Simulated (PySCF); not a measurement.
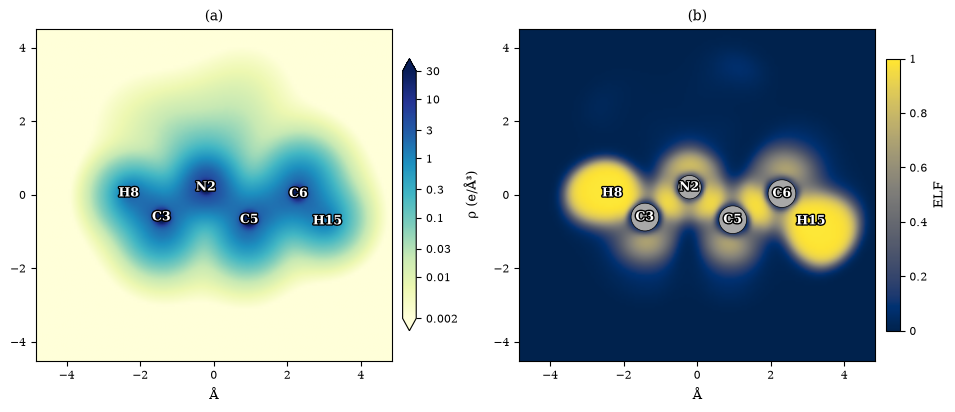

C$_{4}$H$_{14}$InN (In(NMe2Et)H3). (a) electron density; (b) ELF on the plane of atoms N2, C3 and H8. Grey discs cover the atomic cores in the ELF map.

Geometry: PBE0-D3(BJ)/def2-SVP; core potentials replace the inner electrons of In.

Level of theory: CAM-B3LYP/def2-SVPD, SCF density, gas phase, scalar-relativistic core potentials on the heavy atoms (PySCF 2.14.0).

```json
{"atom": "In", "x (Å)": "0.4907", "y (Å)": "-0.0717", "z (Å)": "-2.2122"}
{"atom": "N", "x (Å)": "0.3964", "y (Å)": "-0.0687", "z (Å)": "0.2017"}
{"atom": "C", "x (Å)": "1.4518", "y (Å)": "-0.9824", "z (Å)": "0.6339"}
{"atom": "C", "x (Å)": "0.6813", "y (Å)": "1.2850", "z (Å)": "0.6690"}
{"atom": "C", "x (Å)": "-0.9033", "y (Å)": "-0.5668", "z (Å)": "0.6812"}
{"atom": "C", "x (Å)": "-2.1029", "y (Å)": "0.2555", "z (Å)": "0.2597"}
{"atom": "H", "x (Å)": "1.5027", "y (Å)": "-1.0396", "z (Å)": "1.7382"}
{"atom": "H", "x (Å)": "2.4215", "y (Å)": "-0.6422", "z (Å)": "0.2464"}
{"atom": "H", "x (Å)": "1.2559", "y (Å)": "-1.9889", "z (Å)": "0.2376"}
{"atom": "H", "x (Å)": "-0.0611", "y (Å)": "1.9913", "z (Å)": "0.2770"}
{"atom": "H", "x (Å)": "0.6804", "y (Å)": "1.3373", "z (Å)": "1.7752"}
{"atom": "H", "x (Å)": "1.6699", "y (Å)": "1.5954", "z (Å)": "0.3027"}
{"atom": "H", "x (Å)": "-1.0075", "y (Å)": "-1.5918", "z (Å)": "0.2925"}
{"atom": "H", "x (Å)": "-0.8663", "y (Å)": "-0.6447", "z (Å)": "1.7877"}
{"atom": "H", "x (Å)": "-3.0207", "y (Å)": "-0.2513", "z (Å)": "0.5913"}
{"atom": "H", "x (Å)": "-2.1522", "y (Å)": "0.3654", "z (Å)": "-0.8337"}
{"atom": "H", "x (Å)": "-2.1053", "y (Å)": "1.2605", "z (Å)": "0.7060"}
{"atom": "H", "x (Å)": "2.2298", "y (Å)": "0.0610", "z (Å)": "-2.2921"}
{"atom": "H", "x (Å)": "-0.4540", "y (Å)": "1.3542", "z (Å)": "-2.5536"}
{"atom": "H", "x (Å)": "-0.2448", "y (Å)": "-1.6433", "z (Å)": "-2.4091"}
```

Q: Interpret the plot.

A: The plane passes through N, C and H nuclei. C–N (1.46 Å): ρ at the midpoint is about 1.9 e/Å³; the ELF peaks at about 0.95 between the atoms; localised, covalent bonding. C–C (1.51 Å): the density is about 1.7 e/Å³ at the midpoint; the ELF peaks at about 0.95 between the atoms; localised, covalent bonding. C–H (1.10 Å): ρ at the midpoint is about 2 e/Å³; the ELF climbs to about 1 towards the hydrogen, as it does in any bond to H; an ordinary covalent bond to hydrogen.

Timing: the TDDFT CAM-B3LYP/def2-SVPD run behind this (20 atoms in its input) took 1.7 min on one thread of Arm Neoverse V1, with a peak memory of 1.4 GiB. The host was shared with other jobs.
